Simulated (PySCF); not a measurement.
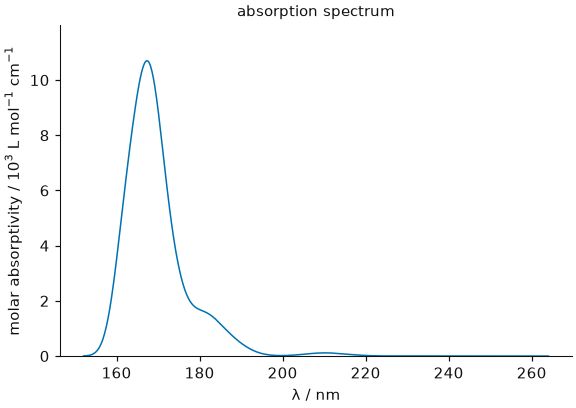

Computed absorption of C₃H₉AlO₃, SMILES C[O+]([AlH3-])COC=O, singlet. Vertical TDDFT excitations, CAM-B3LYP/def2-SVPD with PySCF, at a GFN2-xTB geometry (no frequency check), gas phase. The lowest 8 singlet states are shown; each is broadened by a Gaussian of 1/e half-width 0.20 eV.

Does any vertical transition fall in the visible?

Answer. No singlet lies below 3.1 eV (beyond 400 nm), so at this level no vertical transition falls in the visible.

Where is the lowest singlet, and is it bright?

Answer. S1 lies at 5.90 eV (210 nm) with f = 0.001, mainly HOMO−2 → LUMO (94 %); it is dark or nearly so.

List the transitions behind the spectrum.

Answer.
```tsv
state	E (eV)	λ (nm)	f	main character
S1	5.90	210	0.001	HOMO−2 → LUMO (94 %)
S2	6.61	188	0.005	HOMO → LUMO+2 (58 %)
S3	6.84	181	0.016	HOMO−1 → LUMO+2 (60 %)
S4	7.15	173	0.026	HOMO → LUMO (69 %)
S5	7.37	168	0.083	HOMO → LUMO+1 (54 %)
S6	7.44	167	0.033	HOMO−1 → LUMO (53 %)
S7	7.62	163	0.044	HOMO−1 → LUMO+2 (31 %)
S8	7.65	162	0.011	HOMO → LUMO+6 (36 %)
```

Known limits of this run: the tight-binding geometry is rougher than a DFT one and adds to the error; one conformer of a flexible molecule; core orbitals are frozen in the response.

Timing: the TDDFT CAM-B3LYP/def2-SVPD run behind this (16 atoms in its input) took 2.5 min of wall time on one thread of Intel Xeon at 2.5 GHz, with a peak memory of 1 GiB. The host was shared with other jobs, which can slow a run.
